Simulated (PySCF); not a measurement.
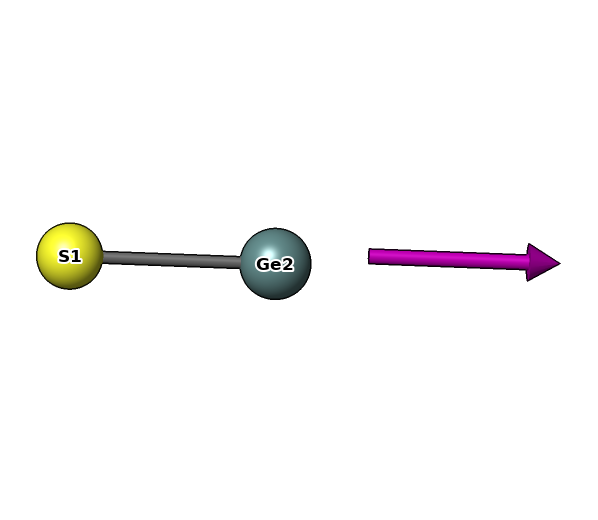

The arrow beside the molecule shows the direction of the dipole moment, from the negative to the positive end (its length means nothing). The computed structure is the end point of a PBE0-D3(BJ)/def2-SVP optimisation. No frequency run is at hand to confirm it as a minimum. Properties computed with CAM-B3LYP/def2-SVPD, gas phase (PySCF 2.14.0).

**How large is the dipole moment?**

2.39 D; it points from the side of S1 to the side of Ge2 (the outermost atoms at the two ends).

Run time: the TDDFT CAM-B3LYP/def2-SVPD run behind this (2 atoms in its input) needed 5.8 s of wall time on one thread of Arm Neoverse V1, with a peak memory of 0.28 GiB. The host was shared, so the time is rough.
